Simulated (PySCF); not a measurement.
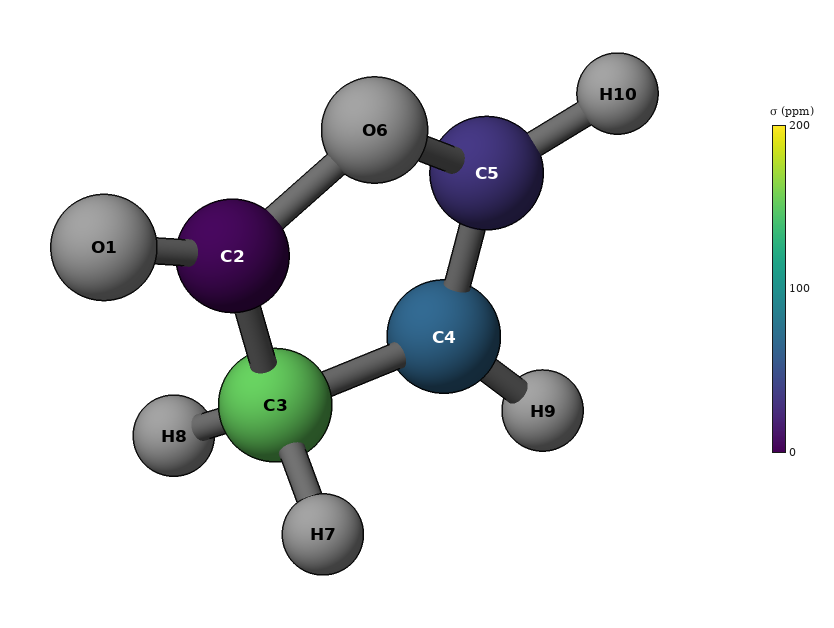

Atoms are coloured by their isotropic NMR shieldings (C only, the others grey). Geometry: a frame of a GFN2-xTB molecular-dynamics simulation, not a minimum. Level of theory: GIAO PBE0/pcSseg-1 NMR shielding, non-relativistic, gas phase (PySCF 2.14.0).

Q: Which C atom is the most shielded (lowest chemical shift)?

A: C3 (152.5 ppm).

Q: Which C atom is the least shielded (highest chemical shift)?

A: C2 (4.2 ppm).

Q: How wide is the range of C shifts?

A: 148.3 ppm.

Give the isotropic NMR shieldings of the C atoms atom by atom.

```json
{"atom": "C2", "σ (ppm)": "4.2"}
{"atom": "C3", "σ (ppm)": "152.5"}
{"atom": "C4", "σ (ppm)": "65.9"}
{"atom": "C5", "σ (ppm)": "32.6"}
```

Timing: the PBE0/pcSseg-1 NMR shielding run behind this (10 atoms in its input) needed 24 s (wall time) on one thread (processor not recorded).
